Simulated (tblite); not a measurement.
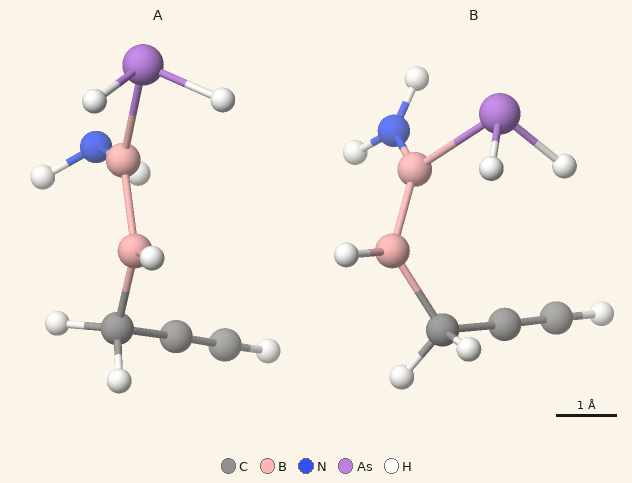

Two geometries of C3H8AsB2N, drawn at one scale. One is the start of a relaxation, the other its converged end. Style: ball-and-stick. Shown from a free direction.

Method: GFN2-xTB geometry optimisation, gas phase in tblite. 

Q: Which of the two is the end point?

A: Structure B is the relaxed one. The atom that moves furthest after the best rigid fit is an H atom (2.11 Å). Largest moves by element: H 2.11 Å, As 1.13 Å, B 1.01 Å, C 0.77 Å, N 0.42 Å. Near-neighbour distances that change, for instance: B–N 1.533 → 1.382 Å, As–H 1.566 → 1.504 Å, B–B 1.661 → 1.609 Å, As–B 2.031 → 2.082 Å. Bond angles that change, for instance: B–N–H 107.4° → 123.9°, B–B–N 120.7° → 137.0°, B–B–As 120.3° → 107.0°. Among other motions, groups turn about B–B by about 85°, B–C by about 65°, As–B by about 35°. After 213 geometry steps the energy has fallen by 1.730 eV.

Timing: the GFN2-xTB geometry optimisation behind this (15 atoms in its input) took 2.2 s on one thread of Arm Neoverse N1, with a peak memory of 0.18 GiB. The host was shared with other jobs, which can slow a run.
